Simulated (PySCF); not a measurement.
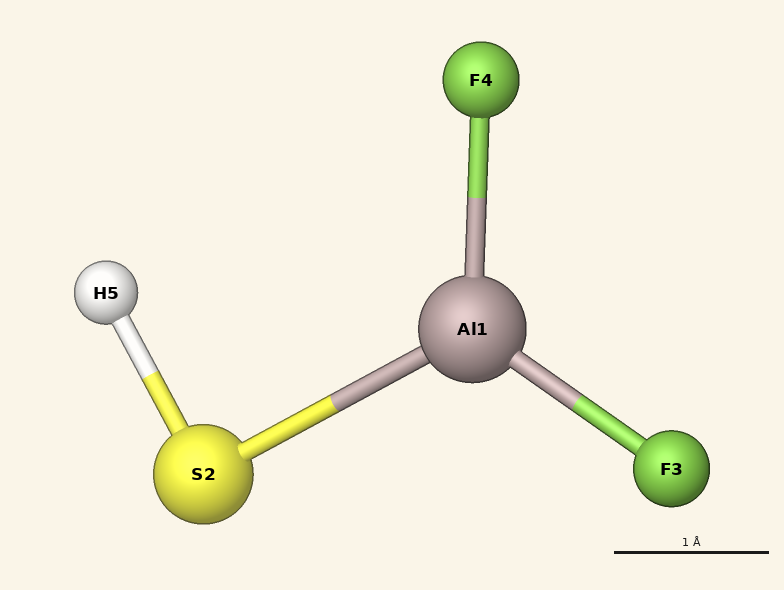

The view is orthographic, and the bar gives the scale. The computed structure is the end point of a PBE0-D4/def2-TZVP optimisation. No frequency run is at hand to confirm it as a minimum.

Write Cartesian coordinates in Å in the frame of the picture: x to the right, y up, z towards the viewer, origin at the mean of the atomic positions.

```xyz
5
AlF2HS
Al   0.56   0.00   0.22
S   -1.19  -0.95  -0.60
F    1.85  -0.91   0.63
F    0.61   1.62   0.45
H   -1.83   0.24  -0.71
```

Timing: the PBE0-D4/def2-TZVP relaxation behind this (5 atoms in its input) took 42 s (wall time) on 4 threads of Arm Neoverse V1. The host was shared with other jobs.
